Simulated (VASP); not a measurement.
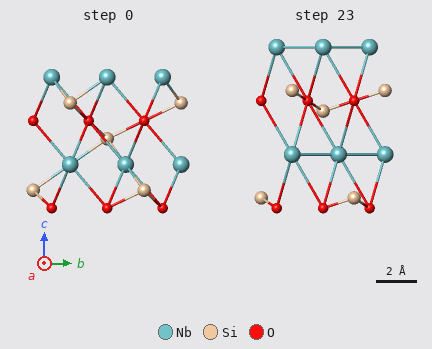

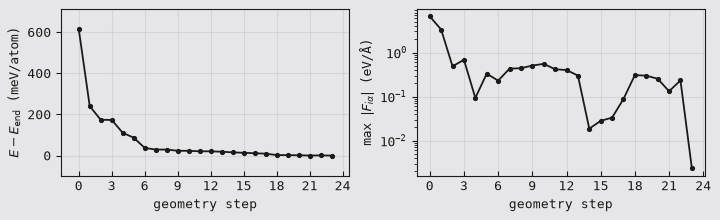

First and last geometry of a relaxation of crystalline Nb$_{2}$SiO$_{2}$ (a generated structure, set up in R-3m), with the history of the run. A ball-and-stick model of the atoms within 5.0 Å of the atom that moves most (axes of the conventional cell (3 times the calculation's cell)), seen along the a axis. Lengths and directions refer to the drawn axes.

The run lets cell and atoms move.

The calculation used VASP 6.6.1, Kohn-Sham DFT of a periodic cell, PBE, VASP PAW PBE potentials, recommended.

Input
```
  ALGO = Fast
  EDIFF = 1E-4
  EDIFFG = -0.08
  ENCUT = 520
  GGA = PE
  IBRION = 2
  ISIF = 3
  ISMEAR = 0
  LASPH = True
  LCHARG = False
  LREAL = Auto
  LWAVE = False
  NELM = 60
  NSW = 24
  PREC = Normal
  SIGMA = 0.15
```

Command:
```bash
cat potpaw_PBE.64/Nb_sv/POTCAR potpaw_PBE.64/Si/POTCAR potpaw_PBE.64/O/POTCAR > POTCAR
mpirun -np 1 vasp_std > vasp.out
```

**Read the history and describe the run.**

The relaxation stopped without meeting its thresholds, so the last structure isn't shown to be converged. The largest moves relative to the cell, 0.59 Å, are those of Si atoms. Nb and O stay in place. Cell: a = b 6.466 → 5.413 Å (−16.3 %), c 13.227 → 16.258 Å (+22.9 %). Volume −13.8 %. Near-neighbour distances that change, for instance: Nb–Nb 3.233 → 2.707 Å, O–Si 2.074 → 1.647 Å, Nb–Si 2.275 → 2.691 Å, Nb–O 2.888 → 3.128 Å. Bond angles that change, for instance: O–Si–O 102.4° → 110.5°. The space group stays R-3m (No. 166). The energy falls by 615 meV per atom in 23 geometry steps. The largest force component goes from 6.6 to 0.0024 eV/Å. The pressure goes from −6.92 to 8.55 GPa. The volume changes by over a tenth within one run on a fixed set of plane waves, so the end point should be relaxed again from the new cell. It ran on 1 thread of Intel(R) Xeon(R) Platinum 8488C (Sapphire Rapids), with other jobs on the host.

Cost: the PBE cell relaxation behind this (10 atoms in its input) lasted 11 min of wall time on one MPI rank of Intel Xeon Platinum 8488C (Sapphire Rapids). The machine was shared with other jobs, which can slow a run.
